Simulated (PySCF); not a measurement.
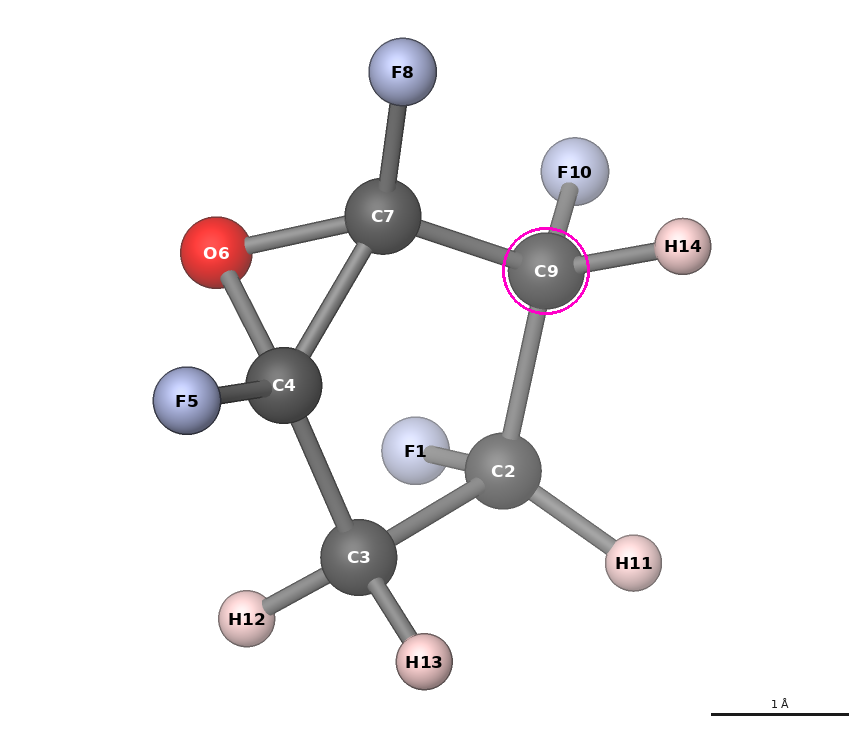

Orthographic view. Depth is shown by fading: the farther an atom, the more it takes the colour of the background. Geometry: a frame of a GFN2-xTB molecular-dynamics simulation, not a minimum.

**Which atoms are bonded to the circled atom?**

The circled atom is C9; it is bonded to C2, C7, F10, H14.

**Which atom is farthest from the viewer?**

F1, 2.1 Å behind the mean position.

**What is the shortest path along bonds from the circled atom to H13?**

C9–C2–C3–H13, 3 bonds; through space the two are 3.19 Å apart.

**Of C9 and F10, which is nearer the viewer?**

C9; the bond to F10 points away from the viewer, so it looks shorter than its 1.33 Å.

Cost: the PBE0/pcSseg-1 NMR shielding run behind this (14 atoms in its input) needed 75 s of wall time on one thread (processor not recorded).
